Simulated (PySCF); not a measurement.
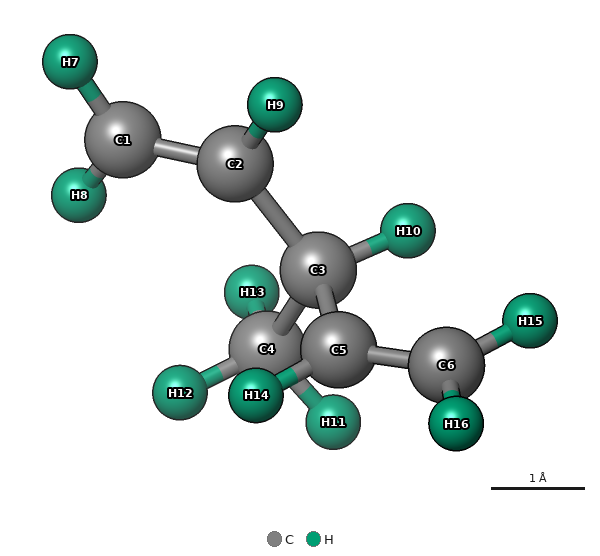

*The structure (ball-and-stick view, seen at a tilt; atoms are numbered from 1 in the order of the input).*

Bond lengths as drawn: C–C 1.32 to 1.53 Å and C–H 1.08 to 1.10 Å.

## Run report: C₆H₁₀, NMR shielding calculation

C₆H₁₀ (3-methyl-1,4-pentadiene), SMILES C=CC(C)C=C, computed with GIAO PBE0/pcSseg-1 NMR shielding, non-relativistic, gas phase (PySCF 2.14.0).

The geometry comes from this level: GFN2-xTB. Figures and captions count atoms from 1; the log counts them from 0 in places.

## Input
```
{"job": {"kind": "nmr", "xc": "PBE0", "basis": "pcSseg-1"}, "charge": 0, "multiplicity": 1}
C      1.916322    -0.578485     1.397203
C      0.920002    -0.928808     0.606308
C      0.071092    -0.014891    -0.236982
C      0.525888     1.443844    -0.222399
C     -1.345868    -0.113679     0.260176
C     -2.355041    -0.606674    -0.431592
H      2.457016    -1.310524     1.973593
H      2.247029     0.440029     1.504094
H      0.629857    -1.970626     0.538033
H      0.105113    -0.386057    -1.268749
H     -0.115913     2.035087    -0.872437
H      0.464732     1.854445     0.782570
H      1.550472     1.528300    -0.576856
H     -1.497115     0.253905     1.267003
H     -2.228137    -0.980892    -1.434957
H     -3.353048    -0.656030    -0.028936
```

The first line tells a small driver script what to run in PySCF; the rest is the geometry in Å.

Run on 1 CPU thread, shared host.

Command:
```bash
OMP_NUM_THREADS=1 python <driver script> task.json out
```

## Log
```
coarse grid: 12720 points
cycle   1  E = -234.2009769154  dE =  5.673e-01  |g| = 4.061e-01  |ddm| = 3.418e+00
cycle   2  E = -234.2040182330  dE = -3.041e-03  |g| = 4.035e-01  |ddm| = 6.934e-01
cycle   3  E = -234.2472078436  dE = -4.319e-02  |g| = 2.282e-02  |ddm| = 3.503e-01
cycle   4  E = -234.2472400554  dE = -3.221e-05  |g| = 1.957e-02  |ddm| = 3.962e-02
cycle   5  E = -234.2473322022  dE = -9.215e-05  |g| = 4.670e-03  |ddm| = 1.848e-02
cycle   6  E = -234.2473372154  dE = -5.013e-06  |g| = 1.281e-03  |ddm| = 4.019e-03
final grid: 120968 points
cycle   7  E = -234.2846635237  dE = -4.243e-05  |g| = 8.210e-03  |ddm| = 3.423e-02
cycle   8  E = -234.2846616321  dE =  1.892e-06  |g| = 8.726e-03  |ddm| = 1.441e-02
cycle   9  E = -234.2846813871  dE = -1.976e-05  |g| = 7.535e-04  |ddm| = 7.618e-03
cycle  10  E = -234.2846815045  dE = -1.174e-07  |g| = 3.209e-04  |ddm| = 8.548e-04
cycle  11  E = -234.2846815289  dE = -2.435e-08  |g| = 9.122e-05  |ddm| = 2.861e-04
cycle  12  E = -234.2846815309  dE = -2.015e-09  |g| = 1.897e-05  |ddm| = 9.079e-05
cycle  13  E = -234.2846815310  dE = -8.799e-11  |g| = 1.914e-06  |ddm| = 1.981e-05
```

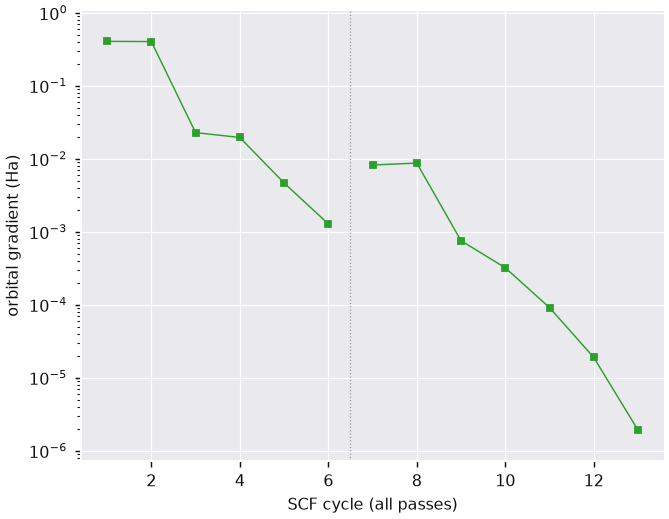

*Convergence of the self-consistent field: orbital gradient against the SCF cycle. The dotted line marks the change from a coarse to the final integration grid.*

The first 6 cycles use a coarse grid, the final grid takes over at cycle 7, and the field converges after 13 cycles in all.

```
converged SCF energy = -234.2846815310

GIAO shielding tensors (ppm)
atom      isotropic    diamagn.    paramagn.     s11        s22        s33       span
  0 C       69.299     254.576    -185.277    -40.759     76.032    172.624    213.383
  1 C       35.609     256.406    -220.797    -85.607     43.365    149.069    234.676
  2 C      139.164     245.548    -106.384    125.197    137.776    154.520     29.323
  3 C      168.535     248.392     -79.857    158.056    163.916    183.633     25.577
  4 C       33.976     257.613    -223.637    -90.199     49.299    142.829    233.028
  5 C       66.935     253.937    -187.002    -42.593     85.740    157.658    200.251
  6 H       26.381      28.985      -2.604     24.097     25.335     29.711      5.614
  7 H       26.454      32.360      -5.906     23.295     25.034     31.034      7.739
  8 H       25.463      32.137      -6.674     23.203     24.476     28.711      5.508
  9 H       28.932      33.285      -4.352     26.340     27.352     33.104      6.764
 10 H       30.529      30.366       0.163     26.350     28.845     36.390     10.040
 11 H       30.622      31.786      -1.164     27.641     28.523     35.703      8.062
 12 H       30.435      31.102      -0.666     26.519     27.810     36.976     10.457
 13 H       26.018      32.654      -6.636     23.116     25.382     29.555      6.439
 14 H       26.292      31.910      -5.618     22.746     25.749     30.381      7.635
 15 H       26.491      29.233      -2.741     23.586     25.434     30.453      6.867
```

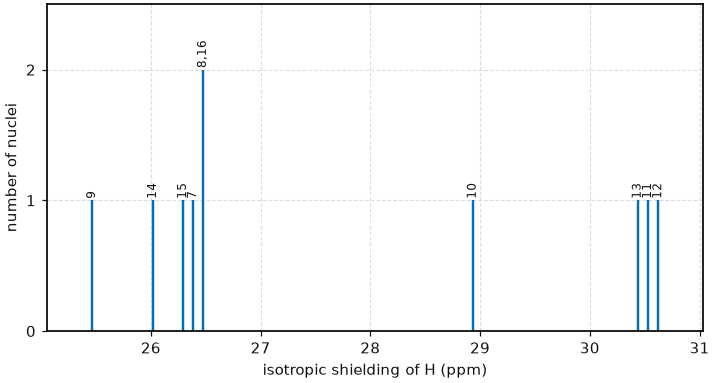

*Isotropic shieldings of the hydrogen nuclei in this fixed geometry, labelled by atom number; shielding grows to the right, so chemical shift grows to the left.*

The least shielded is H9 (25.5 ppm), the most shielded H12 (30.6 ppm).

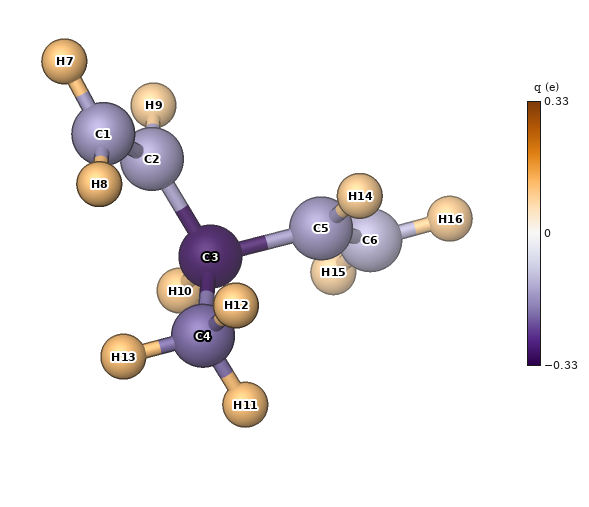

*Mulliken charges, as the colour of each atom (ball-and-stick view, seen at a tilt; atoms are numbered from 1 in the order of the input; Mulliken charges depend strongly on the basis).*

By element: C −0.31 to −0.14 and H +0.10 to +0.13 e.

## Key numbers

- outcome: converged
- total energy: −234.284682 hartree
- HOMO: −7.34 eV
- LUMO: −0.03 eV
- dipole moment: 0.21 D
- isotropic shielding, C: 34.0 to 168.5 ppm
- isotropic shielding, H: 25.5 to 30.6 ppm
- wall time: 15 s
- peak memory: 0.72 GiB

Hardware used: one thread of Arm Neoverse V2. The machine was shared with other jobs.
